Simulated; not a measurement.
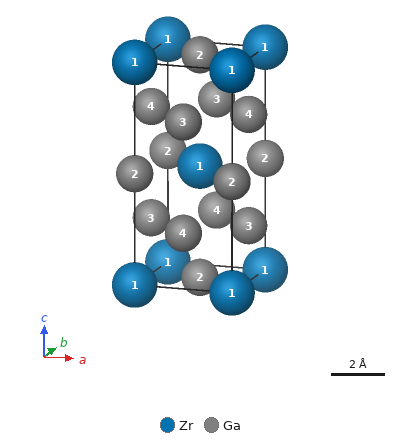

*The structure (spheres-only view of the cell 2 times as large as that of the calculation, set on its symmetry axes, seen slightly off an axis; atoms are numbered from 1 in the order of the input). An atom can appear more than once, as a periodic image.*

ZrGa₃: single-point calculation

The run: single-point calculation of ZrGa₃ (I4/mmm, 4 atoms in the cell). Method and program: DFT, r2SCAN, plane waves, PAW, no spin polarisation.

The structure was built on a prototype by a generator; it need not be a known phase. Figures and captions count atoms from 1; the log counts them from 0 in places.

The input:
```yaml
crystal:
  lattice:
    - [-1.9767695439, 1.9767695439, 4.4031429762]
    - [1.9767695439, -1.9767695439, 4.4031429762]
    - [1.9767695439, 1.9767695439, -4.4031429762]
  atoms:
    - { symbol: Zr, position: [0.0, 0.0, 0.0] }
    - { symbol: Ga, position: [0.5, 0.5, 0.0] }
    - { symbol: Ga, position: [0.75, 0.25, 0.5] }
    - { symbol: Ga, position: [0.25, 0.75, 0.5] }
basis:
  ecutwfc: 500
  ecutrho_ratio: 4
kpoints:
  mp_grid: { grid: [12, 12, 12] }
hamiltonian:
  xc: r2scan
scf:
  occupations: { method: gaussian, width: 0.05 }
  lower_state_search: standard
output:
  forces: true
  stress: true
```

Command:
```bash
dft run input.yaml --threads 4 --pin off --max-ram 9216MiB --backend cpu --events-out ev --progress --plain --runs-dir out
```

What the program printed:
```
Engine: dft, aarch64-unknown-linux-gnu
Pseudopotentials: kind: paw
Pseudopotential: Zr, paw, valence charge 12, recommended cutoff 500 eV (meta_gga), Zr.paw
Pseudopotential: Ga, paw, valence charge 13, recommended cutoff 500 eV (meta_gga), Ga.paw
Functional definition: r2SCAN
  parameter k0 = 0.174
  parameter k1 = 0.065
  parameter a1 = 4.9479
  exchange = r2scan_x(k0 = k0, k1 = k1, a1 = a1)
  correlation = r2scan_c
Crystal: 4 atoms, lattice volume = 68.823 Å³
Basis set: ecut = 500 eV, 1737 PW (Γ), exchange–correlation on 160×160×160 points (64 copies of the dense FFT grid, shifted against one another)
Bands: 30, of which v1, the nominal top of the filled ones, is band 26 counted from 1 (25 counted from 0)
Symmetry: 16 space group operations
Space group: I4/mmm (ITA 139), of the structure as read, at distance tolerance 4.1e-5 Å
k-points: 163 of 1728
Non-local potential: Zr, projectors of the file, l = 0: 3, l = 1: 2, l = 2: 2, l = 3: 2
Non-local potential: Ga, projectors of the file, l = 0: 2, l = 1: 2, l = 2: 3, l = 3: 1
PAW form: soft (Blöchl's): semilocal exchange-correlation on the pseudo side does not see the compensation charge
PAW frozen core: Zr, regenerated for the run's functional (the file was generated under x = pbe(κ = 0.804, μ = 0.2195149727645171), c = pbe(β = 0.06672455060314922))
PAW frozen core: Ga, regenerated for the run's functional (the file was generated under x = pbe(κ = 0.804, μ = 0.2195149727645171), c = pbe(β = 0.06672455060314922))
PAW one-centre angular grid: Zr, 590 points (default); XC on 160 Gauss nodes
PAW one-centre angular grid: Ga, 590 points (default); XC on 160 Gauss nodes
Initial density: superposition of atomic densities (neutral atoms: chi_scale 0, normalization atom), corrected by the library's trained network
Initial wavefunctions: pseudopotential atomic-orbital guess
Functional: x = r2scan, c = r2scan; τ floored in thin density (d = 2e-4 eV/Å³)
SCF iter   1: F=-15567.739189 eV  HF=-15567.771524 eV  |F-HF|=3.23e-2  |Δ(HF+E_count)|=         —  Δρ=1.16e-2  dr2=9.04e-2  dr2_τ=9.20e-3  ethr=1.77e-3  ⟨swp⟩=5.7  Hψ=19956  notcnv=0
preconditioner: auto → Kerker (q_TF=auto, 2.595 Å⁻¹)  [metal: Δε(μ)=0.049 eV  Ē_g=16.499 eV  σ=0.050 eV  W_gap=0.42  n_scr=14 (ndim 8)  ℏωp=31.3 eV  f_vac=0.000  D(μ)=1.03/eV (n_scr^D=2)]
SCF iter   2: F=-15567.806340 eV  HF=-15567.814921 eV  |F-HF|=8.58e-3  |Δ(HF+E_count)|=   4.34e-2  Δρ=4.27e-3  dr2=1.41e-2  dr2_τ=8.69e-4  ethr=1.77e-4  ⟨swp⟩=2.0  Hψ=11599  notcnv=0  defer=67
SCF iter   3: F=-15567.811410 eV  HF=-15567.813280 eV  |F-HF|=1.87e-3  |Δ(HF+E_count)|=   1.64e-3  Δρ=2.88e-3  dr2=4.57e-3  dr2_τ=1.84e-4  ethr=2.76e-5  ⟨swp⟩=2.8  Hψ=9972  notcnv=0  defer=67
SCF iter   4: F=-15567.813134 eV  HF=-15567.813018 eV  |F-HF|=1.16e-4  |Δ(HF+E_count)|=   2.62e-4  Δρ=5.83e-4  dr2=2.12e-4  dr2_τ=8.84e-6  ethr=8.97e-6  ⟨swp⟩=2.0  Hψ=10103  notcnv=0  defer=67
SCF iter   5: F=-15567.813186 eV  HF=-15567.813171 eV  |F-HF|=1.47e-5  |Δ(HF+E_count)|=   1.53e-4  Δρ=2.06e-4  dr2=3.27e-5  dr2_τ=2.02e-7  ethr=4.17e-7  ⟨swp⟩=2.6  Hψ=9382  notcnv=0  defer=67
SCF iter   6: F=-15567.813191 eV  HF=-15567.813196 eV  |F-HF|=4.89e-6  |Δ(HF+E_count)|=   2.50e-5  Δρ=7.17e-5  dr2=2.64e-6  dr2_τ=5.03e-8  ethr=6.42e-8  ⟨swp⟩=2.0  Hψ=8819  notcnv=0  defer=67
SCF iter   7: F=-15567.813194 eV  HF=-15567.813195 eV  |F-HF|=5.85e-7  |Δ(HF+E_count)|=   1.03e-6  Δρ=3.26e-5  dr2=7.53e-7  dr2_τ=1.00e-8  ethr=5.18e-9  ⟨swp⟩=2.0  Hψ=8318  notcnv=0  defer=67
SCF iter   8: F=-15567.813195 eV  HF=-15567.813195 eV  |F-HF|=5.13e-8  |Δ(HF+E_count)|=   9.58e-8  Δρ=1.48e-5  dr2=2.49e-7  dr2_τ=3.77e-9  ethr=1.48e-9  ⟨swp⟩=2.0  Hψ=8303  notcnv=0  defer=67
SCF iter   9: F=-15567.813195 eV  HF=-15567.813195 eV  |F-HF|=1.52e-8  |Δ(HF+E_count)|=   1.56e-7  Δρ=4.36e-6  dr2=1.48e-8  dr2_τ=7.81e-10  ethr=1.96e-10  ⟨swp⟩=4.0  Hψ=17337  notcnv=0
SCF 1 converged in 9 iterations: F = -15567.813195 eV  dr2 = 1.48e-8
  greatest PAW one-centre occupation: 0.994 electrons in one spin orbital (limit 2), on the Ga atom at site 1 (counted from 0), in its partial waves of l = 2
SCF converged after 9 iterations
Free energy (F): -15567.813195 eV
Harris-Foulkes:  -15567.813195 eV  (|F-HF|=1.52e-8)
Internal energy: -15567.811888 eV  (E = F + TS)
E sigma→0 (E₀):  -15567.812542 eV
Entropy (-TS):   -0.001307 eV (-0.327 meV/atom)
Fermi energy:    12.809527 eV
--- Per-component energies (eV) ---
  E_band       = -117.320853
  E_kinetic    = 680.322819
  E_local      = -5643.723104  (includes V_loc(G=0)·N_el)
  E_nonlocal   = 1354.718912
  E_hartree    = 2603.787363
  E_xc         = -345.386169
  E_vxc        = -393.964309  (∫ρ·V_xc dr)
  E_paw        = -8976.245653  (= ΣΔE_a)
  E_vpaw       = -1344.690941  (= ΣTr[D̂ρ^β])
  E_aug_tail   = -0.000128  (compensation charges beyond the density's cutoff)
  E_vtau       = 22.441538  (kinetic-family band-sum trace: ∫τ·v_τ [+ j·A + Jᵃ·Aᵃ] dr)
  E_ewald      = -5239.161978
  E_core_change = -2.123951  (= ΣΔE_core)
  E_smearing   = -0.001307  (= −TS)
  E_closure    = 0.000000  (closes the sum)
  Σ components = -15567.813195   (vs F -15567.813195, Δ=0.00e0)
--- Forces (eV/Å), atoms counted from 1 ---
  atom   1  Zr     0.00000000     0.00000000     0.00000000
  atom   2  Ga     0.00000000     0.00000000     0.00000000
  atom   3  Ga     0.00000000     0.00000000     0.00000000
  atom   4  Ga     0.00000000     0.00000000     0.00000000
  max |Σ_I F_I| component: 1.04e-17 eV/Å
--- Stress (GPa, compression-positive) ---
       -3.097944       0.000000       0.000000
        0.000000      -3.097944       0.000000
        0.000000       0.000000       5.208434
  P = ⅓ Tr σ = -0.3292 GPa (-3.292 kbar)
```

Key numbers:

| quantity | value |
| --- | --- |
| outcome | converged |
| space group (tolerance 0.01 Å) | I4/mmm (139) |
| electrons treated | 51 |
| free energy | −15567.8132 eV |
| Fermi energy | 12.810 eV |
| pressure | −0.33 GPa |
| largest force (length of the vector) | under 0.001 eV/Å |
| hardware | 4 threads of Arm Neoverse V1, 24 GiB of memory available, shared host |
| wall time | 19 s (CPU time 72 s) |
| peak memory | 0.88 GiB |

Notes:

Settings chosen away from the usual ones: scf.lower_state_search = "standard".
